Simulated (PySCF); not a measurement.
Atomic calculation, with input and output: Cr

Cr, configuration 1s2 2s2 2p6 3s2 3p6 3d5 4p1, multiplicity 7. Computed at this level: unrestricted LDA, x2c-QZVPPall, spin-free X2C-1e, Gaussian nucleus (PySCF).

### The input
```python
from pyscf import gto, scf, dft, mp, cc
import basis_set_exchange as bse
mol = gto.M(atom="Cr 0 0 0", charge=0, spin=6, symmetry="D2h",
            basis=gto.basis.parse(bse.get_basis("x2c-QZVPPall", elements=["Cr"], fmt="nwchem")),
            nucmod="G")
mf = dft.UKS(mol, xc="LDA,VWN").sfx2c1e()
mf.irrep_nelec = {'Ag': (5, 3), 'B1g': (1, 0), 'B2g': (1, 0), 'B3g': (1, 0), 'B1u': (2, 2), 'B2u': (3, 2), 'B3u': (2, 2)}
mf.kernel()
```

The script is an equivalent of what the driver set up; the driver started from orbitals of its own, so the log can be shorter than this script's would be, and it computed the properties (radii, ⟨L²⟩, response) afterwards. It held the occupations shell by shell, which the script's counts by irreducible representation don't always enforce.

### Output (extracts)
```
damping factor = 0
level_shift factor = 0
DIIS = <class 'pyscf.scf.diis.CDIIS'>
diis_start_cycle = 1
diis_space = 10
diis_damp = 0
SCF conv_tol = 1e-09
SCF conv_tol_grad = None
number electrons alpha = 15  beta = 9
XC functionals = LDA,VWN
    P. A. M. Dirac.,  Math. Proc. Cambridge Philos. Soc. 26, 376 (1930)
    F. Bloch.,  Z. Phys. 57, 545 (1929)
    S. H. Vosko, L. Wilk, and M. Nusair.,  Can. J. Phys. 58, 1200 (1980)
cycle= 1 E= -1048.37165583612  delta_E= -0.0203  |g|= 0.182  |ddm|= 0.276
cycle= 2 E= -1048.33889798715  delta_E= 0.0328  |g|= 0.398  |ddm|= 0.285
cycle= 3 E= -1048.38199314309  delta_E= -0.0431  |g|= 0.0162  |ddm|= 0.217
cycle= 4 E= -1048.38209218645  delta_E= -9.9e-05  |g|= 0.0016  |ddm|= 0.023
cycle= 5 E= -1048.38209301068  delta_E= -8.24e-07  |g|= 0.000338  |ddm|= 0.0016
cycle= 6 E= -1048.38209303692  delta_E= -2.62e-08  |g|= 9.32e-05  |ddm|= 0.00083
cycle= 7 E= -1048.38209303857  delta_E= -1.65e-09  |g|= 1.01e-05  |ddm|= 0.000328
cycle= 8 E= -1048.3820930386  delta_E= -2.68e-11  |g|= 6.68e-07  |ddm|= 2.82e-05
converged SCF energy = -1048.3820930386  <S^2> = 12.000132  2S+1 = 7.0000378
```

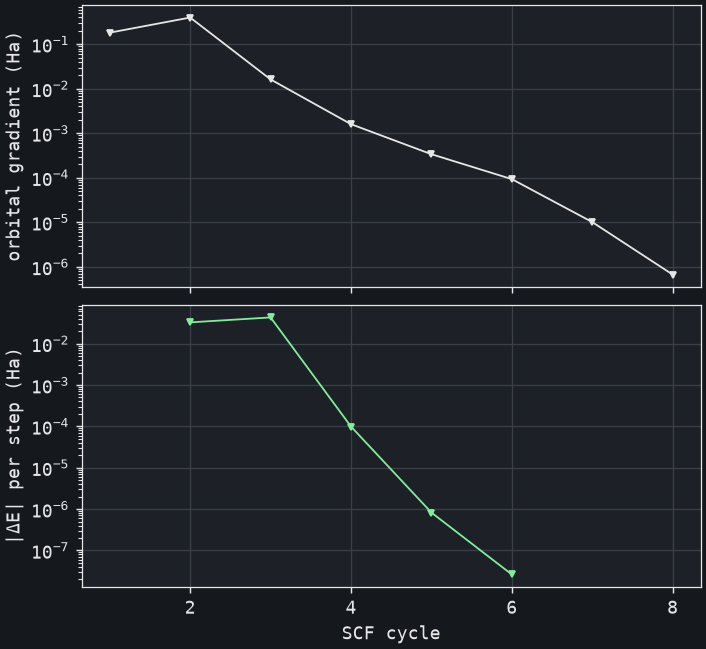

Convergence: orbital gradient and change of the energy from step to step (the smallest changes aren't drawn) against the SCF cycle. The residual comes down, with one marked jump up, by a factor of about 2, at step 2. It goes from 0.18 to 6.7×10⁻⁷ in 8 steps.

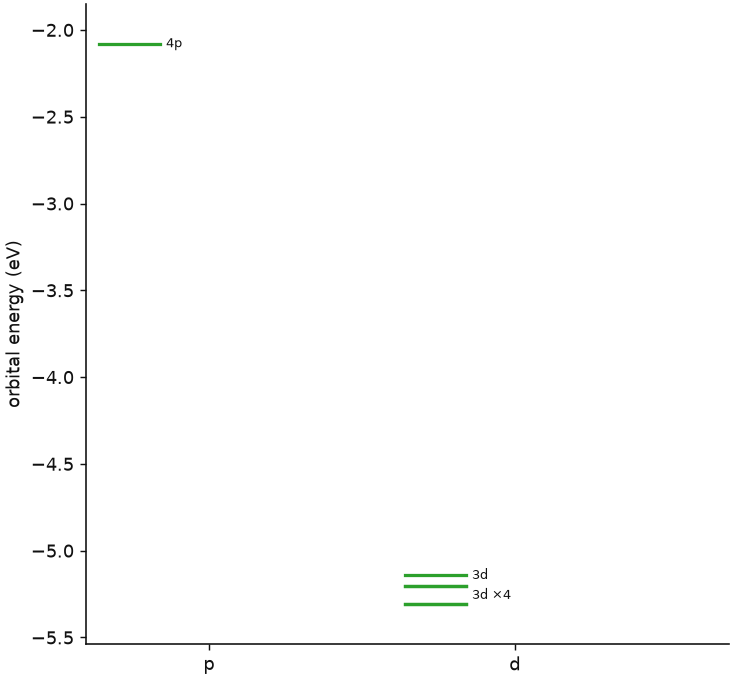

Orbital energies of the mean field, from the top down to −5.31 eV, by angular momentum, α spin at the left of each column and β at the right; ×n counts the orbitals under one label. Empty levels that the record names by l alone aren't drawn. The highest filled orbital is 4p α at −2.08 eV, the lowest empty one s α at −5.45 eV.

### Results in brief

```
      quantity                      value
       outcome                  converged
  total energy         −1048.3821 hartree
          ⟨S²⟩                     12.000
          ⟨L²⟩                       2.06
SCF iterations                          8
      hardware  1 CPU thread, shared host
      CPU time    1.6 s (integrals apart)
```

### Notes

The driver held the occupations shell by shell, and empty s levels lie below the filled 4p. The script shown fixes the counts by irreducible representation only, so by itself it can fall to another configuration. This is not the ground configuration of the species.
